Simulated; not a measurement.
**Single-point calculation, with input and output: SiF₂**

SiF₂, computed with B2PLYP/def2-SVP, RKS.

The geometry was optimised with B3LYP/def2-SVP.

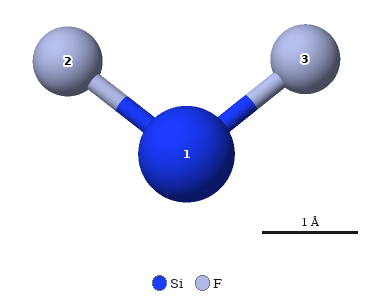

Figure 1. The input geometry (ball-and-stick view, seen at an oblique angle; atoms are numbered from 1 in the order of the input).

Input
```yaml
crystal:
  periodic: [false, false, false]
  atoms:
    - {symbol: Si, position_ang: [-0.121792, 0.170127, -0.787656]}
    - {symbol: F, position_ang: [-1.673023, -0.332373, -0.746828]}
    - {symbol: F, position_ang: [-0.324485, 1.758845, -0.478816]}
basis:
  gaussian: {orbitals: def2-SVP}
total_charge: 0
hamiltonian: {xc: {name: B2PLYP}}
correlation: {frozen_orbitals: {F: 1, Si: 5}}
```

Run on 1 thread of Arm Neoverse V2, 24 GiB of memory available, shared host.

Launched with:
```bash
dft run input.yaml --threads 1 --pin off --max-ram 3480MiB --events-out events.jsonl --progress --plain --runs-dir runs
```

What the program printed
```
Functional definition: B2PLYP
  name "B2PLYP"
  parameter a = 0.53
  parameter c = 0.27
  exchange = (1 - a)*b88_x + a*exact_x
  correlation = (1 - c)*lyp_c + c*(mp2_os + mp2_ss)
424 factors; integrals over basis functions are off by at most 4.1e-4 eV
mean field evaluation 1: about -13292.8208 eV, gradient 3.9e1 eV
mean field evaluation 2: about -13292.8227 eV, gradient 3.9e1 eV
mean field evaluation 4: about -13295.3649 eV, gradient 6.4e-1 eV
mean field evaluation 8: about -13295.3668 eV, gradient 6.8e-3 eV
mean field evaluation 16: about -13295.3668 eV, gradient 1.9e-6 eV
mean field -13295.36679106 eV, -488.5957176482 hartree, gradient 1.9e-6 eV, S^2 0.000000; 0 other end points of the search recorded, 0 dependent functions left out
7 core orbitals not correlated: weight in the atoms' cores, before any rotation towards them, 1.000 or more for the frozen orbitals, at most 0.000 for the correlated occupied ones
reference -13295.36689237 eV, -488.5957213713 hartree; 9, 9 occupied and 30, 30 virtual orbitals, 424 factors
second order -14.86190128 eV of doubles, -0.00000000 eV of singles
Total energy: -13299.37960572 eV, -488.7431858668 hartree
```

Summary

| quantity | value |
| --- | --- |
| outcome | converged |
| total energy | −488.743186 hartree |
| SCF energy | −488.595721 hartree |
| basis functions | 46 |
| SCF solution under orbital rotations | stable |
| wall time | 0.78 s |
| peak memory | 0.083 GiB |
